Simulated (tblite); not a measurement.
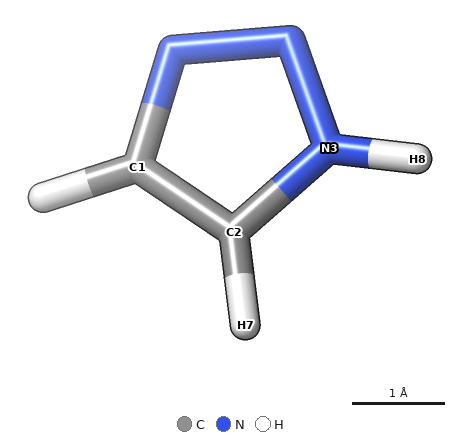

Starting structure of C₂H₃N₃. The picture is a stick view, seen at a tilt.

The calculation used GFN2-xTB geometry optimisation, gas phase (tblite 0.8.0).

```xyz
8

C    -1.0558    0.2315    0.0538
C     0.1932    0.7169   -0.2054
N     1.0065   -0.3796   -0.0136
N     0.2804   -1.4504    0.3131
N    -0.9944   -1.0945    0.3763
H    -2.0125    0.7600    0.0250
H     0.5821    1.6855   -0.4755
H     2.0095   -0.4599   -0.0983
```

What does the optimiser find from here?

The largest move after the best rigid fit is that of N5, 0.038 Å. Largest moves by element: N 0.038 Å, H 0.023 Å, C 0.019 Å. Some distances before and after: N4–N5 1.325 → 1.274 Å, C2–N3 1.379 → 1.353 Å, C1–H6 1.093 → 1.070 Å, C1–N5 1.366 → 1.348 Å. Among the angles between lasting bonds that change: C1–N5–N4 107.0° → 109.5°, C2–C1–N5 110.4° → 108.0°. The energy falls by 2.56 kcal/mol in 12 geometry steps.

Final geometry:

```xyz
8

C    -1.0608    0.2335    0.0524
C     0.2061    0.7053   -0.1970
N     0.9945   -0.3788   -0.0150
N     0.2565   -1.4325    0.3199
N    -0.9654   -1.0747    0.3618
H    -2.0027    0.7396    0.0291
H     0.5844    1.6664   -0.4724
H     1.9964   -0.4493   -0.1034
```

The GFN2-xTB geometry optimisation behind this (8 atoms in its input) needed 0.04 s of wall time on one thread of Arm Neoverse V1, with a peak memory of 0.18 GiB. The host was shared, so the time is rough.
